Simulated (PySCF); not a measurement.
# Spin–spin coupling calculation, with input and output: C3H6BrF

- system: C3H6BrF (1-bromo-3-fluoropropane), SMILES FCCCBr
- method: PBE0/pcseg-1 indirect spin-spin coupling, non-relativistic, gas phase (PySCF 2.14.0)

The geometry comes from this level: GFN2-xTB. Figures and captions count atoms from 1; the log counts them from 0 in places.

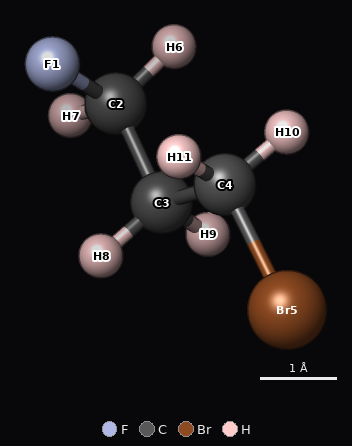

**Figure 1.** The input geometry (ball-and-stick view, seen at a tilt; atoms are numbered from 1 in the order of the input).

Key numbers:

```csv
quantity,value
outcome,converged
total energy,−2791.043974 hartree
HOMO,−7.93 eV
LUMO,0.04 eV
dipole moment,2.13 D
hardware,"1 CPU thread, shared host"
wall time,12 s
peak memory,0.72 GiB
```

Remarks:

Settings chosen away from the usual ones: PBE0/pcseg-1. Spin–orbit coupling is left out, which matters for the heavy atoms.

Input file:
```
{"job": {"kind": "j", "xc": "PBE0", "basis": "pcseg-1"}, "charge": 0, "multiplicity": 1}
F     -1.224244    -0.308081     1.599791
C     -1.298781     0.141057     0.304001
C     -0.096028    -0.346862    -0.493503
C      1.190946     0.208674     0.092044
Br     2.733324    -0.366787    -0.954529
H     -1.333871     1.234796     0.354159
H     -2.234268    -0.245668    -0.111662
H     -0.068148    -1.438803    -0.473179
H     -0.213099    -0.024204    -1.529877
H      1.200116     1.298306     0.078394
H      1.349477    -0.149760     1.108398
```

The first line tells a small driver script what to run in PySCF; the rest is the geometry in Å.

Launch command:
```bash
OMP_NUM_THREADS=1 python <driver script> task.json out
```

Output:
```
coarse grid: 43008 points
cycle   1  E = -2791.0130687776  dE = -7.534e-01  |g| = 3.994e-01  |ddm| = 3.080e+00
cycle   2  E = -2790.9966621945  dE =  1.641e-02  |g| = 5.318e-01  |ddm| = 7.437e-01
cycle   3  E = -2791.0436037658  dE = -4.694e-02  |g| = 4.440e-02  |ddm| = 4.090e-01
cycle   4  E = -2791.0439330999  dE = -3.293e-04  |g| = 1.874e-02  |ddm| = 4.933e-02
cycle   5  E = -2791.0440144654  dE = -8.137e-05  |g| = 3.789e-03  |ddm| = 1.918e-02
cycle   6  E = -2791.0440178831  dE = -3.418e-06  |g| = 9.193e-04  |ddm| = 5.093e-03
final grid: 90536 points
cycle   7  E = -2791.0439736650  dE =  1.062e-07  |g| = 1.127e-03  |ddm| = 2.840e-03
cycle   8  E = -2791.0439733082  dE =  3.568e-07  |g| = 1.607e-03  |ddm| = 3.144e-03
cycle   9  E = -2791.0439740188  dE = -7.106e-07  |g| = 9.827e-05  |ddm| = 1.729e-03
cycle  10  E = -2791.0439740212  dE = -2.356e-09  |g| = 1.264e-05  |ddm| = 1.265e-04
cycle  11  E = -2791.0439740212  dE = -3.547e-11  |g| = 2.042e-06  |ddm| = 1.068e-05
```

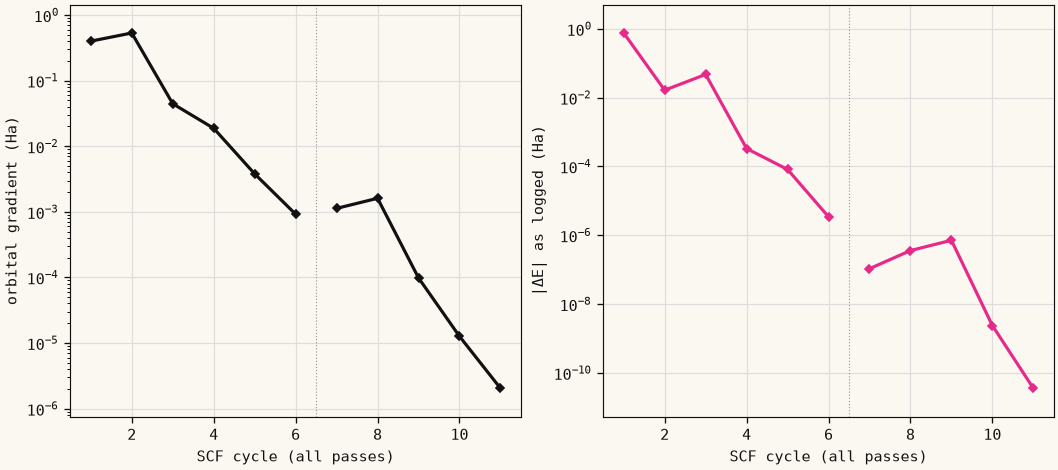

**Figure 2.** Convergence of the self-consistent field: orbital gradient and size of the energy change against the SCF cycle. The dotted line marks the change from a coarse to the final integration grid. The first 6 cycles use a coarse grid, the final grid takes over at cycle 7, and the field converges after 11 cycles in all.

```
converged SCF energy = -2791.0439740212

Indirect spin-spin couplings (Hz)
  i      j    bonds     total        FC       PSO       DSO        SD
  0 F    1 C    1   -170.030  -218.822    28.591     0.804    19.398
  0 F    2 C    2     21.891    20.282     0.211     0.029     1.369
  0 F    3 C    3      2.499     2.949    -0.626     0.180    -0.003
  0 F    5 H    2     54.413    48.870     9.806    -0.998    -3.265
  0 F    6 H    2     49.753    44.375     9.717    -1.096    -3.243
  0 F    7 H    3      7.925     6.276     1.949     0.082    -0.381
  0 F    8 H    3     36.102    37.857     0.332    -1.843    -0.244
  0 F    9 H    4      0.379    -0.228     1.081    -0.173    -0.301
  0 F   10 H    4      0.582     0.163    -0.816     1.343    -0.109
  1 C    2 C    1     46.431    47.079    -0.910     0.262         -
  1 C    3 C    2     -0.654    -0.658    -0.072     0.076         -
  1 C    5 H    1    154.926   154.267    -0.387     1.046         -
  1 C    6 H    1    156.649   156.009    -0.371     1.010         -
  1 C    7 H    2     -5.392    -5.352    -0.058     0.018         -
  1 C    8 H    2      1.503     1.337     0.118     0.048         -
  1 C    9 H    3      1.771     1.696    -0.109     0.183         -
  1 C   10 H    3      1.168     1.093    -0.019     0.094         -
  2 C    3 C    1     47.080    47.652    -0.874     0.302         -
  2 C    5 H    2     -0.394    -0.387     0.047    -0.055         -
  2 C    6 H    2      1.132     1.154     0.047    -0.070         -
  2 C    7 H    1    143.943   142.369     0.479     1.095         -
  2 C    8 H    1    139.636   137.990     0.578     1.068         -
  2 C    9 H    2     -1.633    -1.752     0.067     0.052         -
  2 C   10 H    2     -2.157    -2.303     0.072     0.073         -
  3 C    5 H    3      3.837     3.494     0.110     0.233         -
  3 C    6 H    3     10.825    10.798     0.350    -0.322         -
  3 C    7 H    2     -4.002    -4.147    -0.012     0.157         -
  3 C    8 H    2     -5.448    -5.577     0.001     0.129         -
  3 C    9 H    1    155.560   154.377    -0.084     1.267         -
  3 C   10 H    1    159.864   158.720    -0.133     1.277         -
  5 H    6 H    2     -8.167    -7.685     1.699    -2.181         -
  5 H    7 H    3      9.593    10.398     1.822    -2.627         -
  5 H    8 H    3      0.451     0.271     0.379    -0.198         -
  5 H    9 H    4      0.737    -0.178    -0.954     1.869         -
  6 H    7 H    3      2.699     2.537     0.284    -0.122         -
  6 H    8 H    3      1.199     1.001     0.252    -0.054         -
  6 H    9 H    4     -0.611    -0.326     1.029    -1.313         -
  6 H   10 H    4     -0.794    -0.422     1.174    -1.547         -
  7 H    8 H    2    -12.816   -12.983     1.728    -1.561         -
  7 H    9 H    3      9.795    10.419     1.765    -2.389         -
  7 H   10 H    3      3.429     2.850     0.202     0.377         -
  8 H    9 H    3      2.787     2.290     0.339     0.159         -
  8 H   10 H    3     10.128    10.753     1.765    -2.390         -
  9 H   10 H    2     -9.048    -9.574     1.786    -1.259         -
```

Hardware used: one thread of Arm Neoverse V1. The machine was shared with other jobs.
